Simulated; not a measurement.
# Ligand exchange: C2H3Br3 + CuH → C2H4Br2 + CuBr

Species: C2H3Br3 (1,1,1-tribromoethane) `CC(Br)(Br)Br`, singlet; CuH, singlet; C2H4Br2 (1,1-dibromoethane) `CC(Br)Br`, singlet; CuBr (copper(i) bromide), singlet. The partners trade Br for H: C–Br and Cu–H bonds give way to C–H and Cu–Br.

Shapes, held fixed at every level: PBE0-D4/def2-TZVP. Programs: an electronic-structure code. The zero-point and thermal change to 298 K, harmonic and unscaled (PBE0-D4/def2-TZVP), is +16.0 kJ/mol.

| level | kind | ΔH(298 K) (kJ/mol) |
| --- | --- | --- |
| HF/def2-SVP | Hartree–Fock | -310.0 |
| PBE-D4/def2-TZVPP | GGA | -186.8 |
| r2SCAN-D4/def2-TZVPP | meta-GGA | -207.6 |
| B3LYP-D4/def2-TZVPP | global hybrid | -208.5 |
| BHLYP-D4/def2-TZVPP | global hybrid | -242.0 |
| PBE0-D4/def2-TZVPP | global hybrid | -216.7 |
| r2SCAN0-D4/def2-TZVPP | global hybrid | -230.0 |
| wB97X-V/def2-TZVPP | range-separated hybrid | -224.6 |

wB97X-V/def2-TZVPP gives ΔH(298 K) = -224.6 kJ/mol; the levels span -310.0 to -186.8. The median of the levels is -220.7. No measured value is set beside it here. Relativity is left out for Br, Cu.

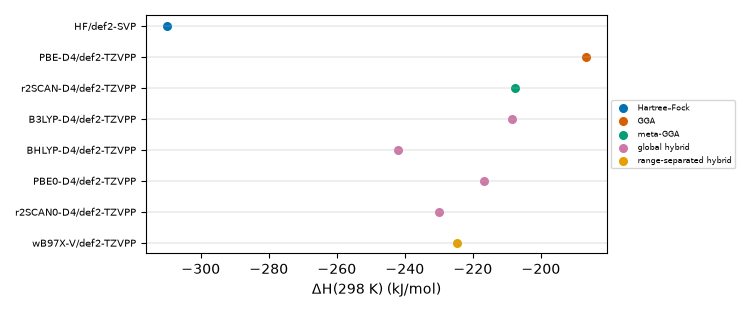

The values of the table, level by level.

Timing: 36 timed runs behind this (inputs of 2 to 8 atoms) needed 0.45 s to 1.9 min of wall time each (median 3.5 s), on 2 to 4 threads of AMD EPYC 7R13 or Arm Neoverse V2, plus one NVIDIA H100 GPU for 2 of the runs. The hosts and some GPUs were shared, so the times are rough. The program was a development build.
